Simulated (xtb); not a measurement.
# CH6FNSi (SMILES C[SiH](N)F), run twice

Aim: a structure relaxation of CH6FNSi at GFN2-xTB (GBSA toluene, reference state bar1M).

The results are computed with xtb 6.7.1.

6 further runs of the same task are left out: 2 that didn't finish, 4 set aside as unsound or not needed.

### 1 The system as given

The species is CH6FNSi (10 atoms), meant as a singlet with charge 0. SMILES: `C[SiH](N)F`. The run starts from this shape.

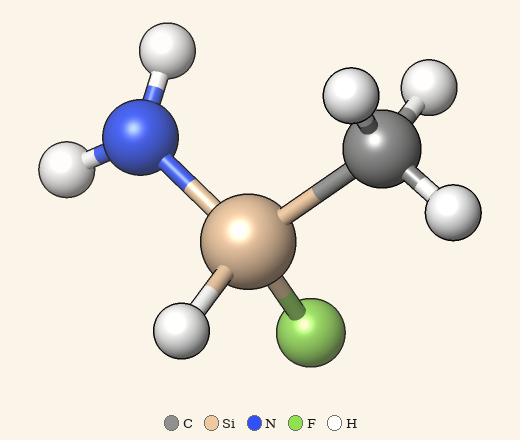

Viewed from a chosen angle; carbon grey, silicon light orange, nitrogen blue, fluorine green, hydrogen white.

### 2 Try one

The input, detailed.inp:

```
$opt
   exact rf
   maxcycle=30
$end
```

The input, geo.gen:

```
10 C
 C Si N F H
   1  1     -0.53476400      1.30331700     -0.24721800
   2  2     -0.09773400     -0.52874200     -0.37859100
   3  3      1.35895700     -0.81673400      0.47489900
   4  4     -1.34405300     -1.36740400      0.24396000
   5  5     -1.47057000      1.51191100     -0.75708900
   6  5     -0.65046100      1.61539100      0.78726500
   7  5      0.15526300      1.86237900     -0.65301300
   8  5      0.02835300     -1.07297100     -1.71989800
   9  5      1.70256600     -1.75510200      0.58830500
  10  5      1.62533900     -0.24426400      1.25862300
```

Run with:

```sh
$ xtb geo.gen --iterations 80 --input detailed.inp --gfn 2 --chrg -1 --gbsa toluene bar1M --opt normal | tee run.log
```

Output:

```text
* xtb version 6.7.1
[...]
      * Solvation model:               GBSA
        Solvent                        toluene
[...]
        Solvent mass                       9.2140E+01 g/mol
[...]
          :  # basis functions                  28          :
[...]
          :  # electrons                        27          :
[...]
          :  Hamiltonian                  GFN2-xTB          :
[...]
          :  net charge                         -1          :
          :  unpaired electrons                  0          :
[...]
   *** convergence criteria satisfied after 17 iterations ***
[...]
   *** GEOMETRY OPTIMIZATION CONVERGED AFTER 19 ITERATIONS ***
[...]
   *** convergence criteria satisfied after 3 iterations ***
[...]
         ::                     SUMMARY                     ::
         :::::::::::::::::::::::::::::::::::::::::::::::::::::
         :: total energy             -14.824359325033 Eh    ::
         :: total w/o Gsasa/hb       -14.824518812536 Eh    ::
         :: gradient norm              0.000592245568 Eh/a0 ::
         :: HOMO-LUMO gap              2.873528888502 eV    ::
         ::.................................................::
         :: SCC energy               -14.935175777755 Eh    ::
         :: -> isotropic ES            0.175839068556 Eh    ::
         :: -> anisotropic ES          0.004421287171 Eh    ::
         :: -> anisotropic XC          0.002708320421 Eh    ::
         :: -> dispersion             -0.006195806333 Eh    ::
         :: -> Gsolv                  -0.079551464968 Eh    ::
         ::    -> Gelec               -0.079710952471 Eh    ::
         ::    -> Gsasa               -0.007395638705 Eh    ::
         ::    -> Ghb                  0.000000000000 Eh    ::
         ::    -> Gshift               0.007555126208 Eh    ::
[...]
        14        1.0000           -0.1644367              -4.4746 (HOMO)
        15                         -0.0588365              -1.6010 (LUMO)
[...]
     #   Z          covCN         q      C6AA      α(0)
     1   6 C        3.628    -0.165    24.200     7.086
     2  14 Si       3.236     0.374   136.412    24.255
     3   7 N        2.538    -0.540    34.610     8.737
     4   9 F        0.698    -0.484    14.643     4.518
     5   1 H        0.924    -0.047     4.009     3.131
     6   1 H        0.923    -0.057     4.256     3.226
     7   1 H        0.924    -0.041     3.886     3.083
     8   1 H        0.864    -0.236    14.101     5.881
     9   1 H        0.861     0.098     1.820     2.113
    10   1 H        0.861     0.099     1.808     2.106
[...]
     #   Z sym  total        # sym  WBO       # sym  WBO       # sym  WBO
 ---------------------------------------------------------------------------
     1   6 C    3.903 --     5 H    1.004     7 H    1.004     6 H    0.993
                             2 Si   0.799
     2  14 Si   3.256 --     3 N    0.878     8 H    0.827     1 C    0.799
                             4 F    0.779
     3   7 N    2.974 --     9 H    0.994    10 H    0.993     2 Si   0.878
     4   9 F    0.868 --     2 Si   0.779
     5   1 H    0.998 --     1 C    1.004
     6   1 H    0.997 --     1 C    0.993
     7   1 H    0.998 --     1 C    1.004
     8   1 H    0.935 --     2 Si   0.827
     9   1 H    0.990 --     3 N    0.994
    10   1 H    0.990 --     3 N    0.993
 ---------------------------------------------------------------------------
[...]
molecular dipole:
                 x           y           z       tot (Debye)
 q only:        0.710       1.029       0.116
   full:        0.594       1.138       1.195       4.456
molecular quadrupole (traceless):
[...]
          | TOTAL ENERGY              -14.824359325033 Eh   |
          | GRADIENT NORM               0.000592245568 Eh/α |
          | HOMO-LUMO GAP               2.873528888502 eV   |
           -------------------------------------------------
[...]
```

Standard error:

```text
normal termination of xtb
```

Wall time 0.062 s (1 thread of AMD EPYC 9R45 (Zen 5), shared host).

### 3 Reading the log

The program ended normally, but the settings are unsound, so its numbers aren't properties of the molecule.

What is wrong: the charge typed isn't that of the species meant. To mend it: charge 0 in place of -1. That is the species meant; for the charge typed, the multiplicity would have to change.

### 4 Second attempt

The input, xtb.inp:

```
$chrg 0
$spin 0
$opt
   exact rf
$end
```

geo.gen is that of step 2.

Run with:

```sh
$ xtb geo.gen --gfn 2 -o normal --input xtb.inp --gbsa toluene bar1M > geo.out 2> xtb.err
```

Output (excerpt; [...] marks lines left out):

```text
* xtb version 6.7.1
[...]
      * Solvation model:               GBSA
        Solvent                        toluene
[...]
        Solvent mass                       9.2140E+01 g/mol
[...]
          :  # basis functions                  28          :
[...]
          :  # electrons                        26          :
[...]
          :  Hamiltonian                  GFN2-xTB          :
[...]
          :  net charge                          0          :
          :  unpaired electrons                  0          :
[...]
   *** convergence criteria satisfied after 12 iterations ***
[...]
   *** GEOMETRY OPTIMIZATION CONVERGED AFTER 5 ITERATIONS ***
[...]
   *** convergence criteria satisfied after 3 iterations ***
[...]
         ::                     SUMMARY                     ::
         :::::::::::::::::::::::::::::::::::::::::::::::::::::
         :: total energy             -14.658594521273 Eh    ::
         :: total w/o Gsasa/hb       -14.658806091695 Eh    ::
         :: gradient norm              0.000888964035 Eh/a0 ::
         :: HOMO-LUMO gap              6.716419917361 eV    ::
         ::.................................................::
         :: SCC energy               -14.799461056507 Eh    ::
         :: -> isotropic ES            0.042786305384 Eh    ::
         :: -> anisotropic ES          0.003946031430 Eh    ::
         :: -> anisotropic XC          0.003591050566 Eh    ::
         :: -> dispersion             -0.004613997144 Eh    ::
         :: -> Gsolv                  -0.000966354329 Eh    ::
         ::    -> Gelec               -0.001177924751 Eh    ::
         ::    -> Gsasa               -0.007343555786 Eh    ::
         ::    -> Ghb                  0.000000000000 Eh    ::
         ::    -> Gshift               0.007555126208 Eh    ::
[...]
        13        2.0000           -0.4010014             -10.9118 (HOMO)
        14                         -0.1541775              -4.1954 (LUMO)
[...]
molecular dipole:
                 x           y           z       tot (Debye)
 q only:        0.740       0.268      -0.077
   full:        0.695       0.407       0.132       2.074
molecular quadrupole (traceless):
[...]
          | TOTAL ENERGY              -14.658594521273 Eh   |
          | GRADIENT NORM               0.000888964035 Eh/α |
          | HOMO-LUMO GAP               6.716419917361 eV   |
           -------------------------------------------------
[...]
```

Standard error:

```text
normal termination of xtb
```

It took 0.037 s on 1 thread of AMD EPYC 9R45 (Zen 5), shared host.

Step by step:

```
step  energy from the first frame kept (eV)
   0                                 0.0000
   1                                -0.2330
   2                                -0.2422
   3                                -0.2434
   4                                -0.2435
```

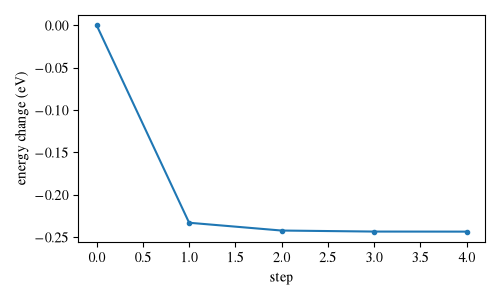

Energy along the run.

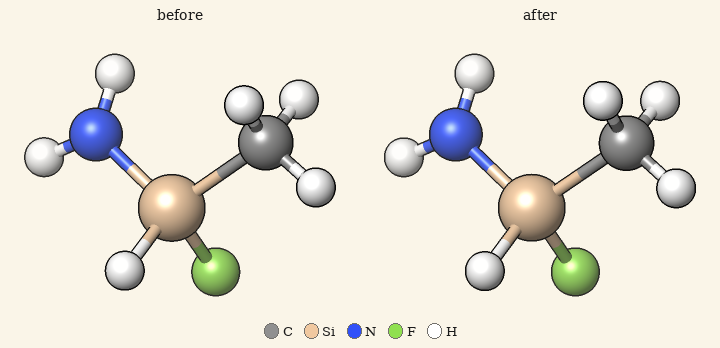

Before and after, at one scale.

After the run. Bond lengths: C1–Si2 1.887 Å, Si2–N3 1.713 Å, Si2–F4 1.633 Å, C1–H5 1.086 Å, C1–H6 1.087 Å, C1–H7 1.086 Å, Si2–H8 1.453 Å, N3–H9 1.006 Å, N3–H10 1.006 Å. Some angles: C1–Si2–N3 109.4°, C1–Si2–F4 107.0°, N3–Si2–F4 111.6°, C1–Si2–H8 117.2°, N3–Si2–H8 108.9°, F4–Si2–H8 102.6°, Si2–C1–H5 110.6°, Si2–C1–H6 111.7°, Si2–C1–H7 111.2°, Si2–N3–H9 120.3°.

### 5 What came out

Level: GFN2-xTB (GBSA toluene, reference state bar1M).

| quantity | value |
| --- | --- |
| total energy at the end | -14.65859 Eh |
| dipole moment | 2.07 D |
| HOMO energy | -10.91 eV |
| LUMO energy | -4.20 eV |
| HOMO–LUMO gap | 6.72 eV |
| dispersion energy | -12.11 kJ/mol |
| solvent term in the energy | -2.5 kJ/mol |
| mean polarisability (D4 model) | 55.4 bohr³ |

**Reading.** The optimisation took 5 steps and changed the energy by -0.243 eV.
